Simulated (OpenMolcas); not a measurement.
# CH4ClGeO (SMILES [CH3][Ge]([OH])[Cl]): a chain of runs

Wanted: the energy (ROHF/ANO-R0), then the energy (CASSCF(3,3)/ANO-R1), then the energy along one coordinate (CASPT2(3,3)/ANO-R1), then an energy scan (SC-NEVPT2(3,3)/ANO-R1), then an energy scan (MC-PDFT[tPBE](3,3)/ANO-R1) of CH4ClGeO. 

The results are computed with OpenMolcas 26.06.

### Step 1. The system as given

The species is CH4ClGeO (8 atoms), meant as a doublet with charge 0. As SMILES, `[CH3][Ge]([OH])[Cl]`. Geometry: relaxed at PBE0-D4/def2-TZVP. This is one conformer, not always the lowest.

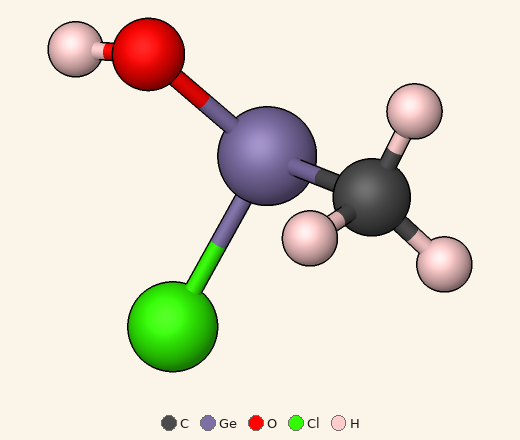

The structure, seen from a chosen angle (carbon dark grey, germanium purple, oxygen red, chlorine green, hydrogen pink).

### Step 2. A single-point energy at ROHF/ANO-R0 (sfX2C) (run 1)

mol.xyz reads:

```xyz
8

C      0.070000     1.235100    -0.045900
Ge    -0.661500    -0.553500     0.272700
O      0.714600    -1.504600     0.880000
Cl    -1.247100    -1.432100    -1.639400
H      0.419500     1.652400     0.898100
H      0.906900     1.122600    -0.737600
H     -0.694800     1.876200    -0.480900
H      0.584600    -2.453200     0.797100
```

step1.inp reads:

```
>>> EXPORT MOLCAS_PRINT=2

&GATEWAY
 Coord=mol.xyz
 Basis=ANO-R0
 Group=NoSym

&SEWARD

&SCF
 UHF
 Spin=2
 PrOrbitals=0

&RASSCF
 FileOrb=$Project.UnaOrb
 Spin=2
 Nactel=1 0 0
 Inactive=33
 Ras2=1
 OutOrbitals=Canonical
 OrbListing=Nothing
```

Run with:

```bash
$ export MOLCAS_MEM=1860
$ pymolcas step1.inp > step1.log
```

Standard output (excerpt; [...] marks lines left out):

```text
--- Start Module: gateway ---
[...]
--- Stop Module: gateway /rc=_RC_ALL_IS_WELL_ ---
[...]
      Basis functions           41
[...]
--- Start Module: scf ---
[...]
       Convergence after  19 Iterations
[...]
::    Total SCF energy                              -2672.6752302859
[...]
      Total spin, S                                     0.5106603210
[...]
--- Stop Module: scf /rc=_RC_ALL_IS_WELL_ ---
--- Start Module: rasscf ---
[...]
      Number of active orbitals                  1
[...]
      Spin quantum number                      0.5
[...]
      Active orbitals                            1
[...]
      Number of CSFs                             1
[...]
      Number of root(s) required                 1
[...]
      Convergence after 13 iterations
[...]
      printout of CI-coefficients larger than  0.05 for root  1
      energy=   -2672.672483
      conf/sym  1     Coeff  Weight
             1  u   1.00000 1.00000
      Natural orbitals and occupation numbers for root  1
      sym 1:   1.000000
      ************************************************************************************************************************
      *                                                    Final results                                                     *
[...]
::    RASSCF root number  1 Total energy:  -2672.67248337
[...]
      Total electronic charge=   67.000000
      Total            charge=   -0.000000
[...]
      Dipole Moment (debye):
      Origin of the operator (angstrom)=   -0.5607   -0.6956   -0.1644
                   X= -5.8012E-02               Y= -6.2556E-01               Z=  1.6289E+00           Total=  1.7458E+00
      Quadrupole Moment (debye*angstrom):
[...]
--- Stop Module: rasscf /rc=_RC_ALL_IS_WELL_ ---
[...]
```

Wall time 4.2 s (1 thread of Intel Xeon 6975P-C (Granite Rapids), shared host); peak memory 0.41 GiB.

### Step 3. The energy at CASSCF(3,3)/ANO-R1 (sfX2C, RICD fitting) (run 2)

mol.xyz is that of step 2.

step2.inp reads:

```
&GATEWAY
  Coord=mol.xyz
  Basis=ANO-R0
  Group=NoSym

&SEWARD

&RASSCF
  FileOrb=$CurrDir/step1.RasOrb
  Alter=2
  1 25 33
  1 35 41
  Spin=2
  Nactel=3 0 0
  Inactive=32
  Ras2=3
  OrbListing=Nothing
>>> COPY $Project.RunFile RUNFIL1
>>> COPY $Project.RasOrb INPORB

&GATEWAY
  Coord=mol.xyz
  Basis=ANO-R1
  Group=NoSym
  RICD

&SEWARD
>>> COPY $Project.RunFile RUNFIL2

&EXPBAS

&RASSCF
  FileOrb=$Project.ExpOrb
  Spin=2
  Nactel=3 0 0
  Inactive=32
  Ras2=3
  OrbListing=Nothing
  OrbAppear=Compact
```

Run with:

```bash
$ export MOLCAS_MEM=1860
$ pymolcas step2.inp > step2.log
```

Standard output (excerpt; [...] marks lines left out):

```text
--- Start Module: gateway ---
[...]
      Basis functions           41
[...]
      Number of active orbitals                  3
[...]
      Spin quantum number                      0.5
[...]
      Active orbitals                            3
[...]
      Number of CSFs                             8
[...]
      Number of root(s) required                 1
[...]
      Convergence after 20 iterations
[...]
      printout of CI-coefficients larger than  0.05 for root  1
      energy=   -2672.692532
      conf/sym  111     Coeff  Weight
             1  2u0   0.99044 0.98097
             5  02u  -0.06724 0.00452
             8  0u2   0.10644 0.01133
      Natural orbitals and occupation numbers for root  1
      sym 1:   1.965191   1.002582   0.032226
      ************************************************************************************************************************
      *                                                    Final results                                                     *
[...]
::    RASSCF root number  1 Total energy:  -2672.69253155
[...]
      Basis functions          105
[...]
--- Start Module: expbas ---
[...]
      Convergence after 25 iterations
[...]
::    RASSCF root number  1 Total energy:  -2673.31179104
[...]
```

Run time: 17 s. Hardware: 1 thread of Intel Xeon 6975P-C (Granite Rapids), shared host; peak memory 0.41 GiB.

[end of part 1 of 4]
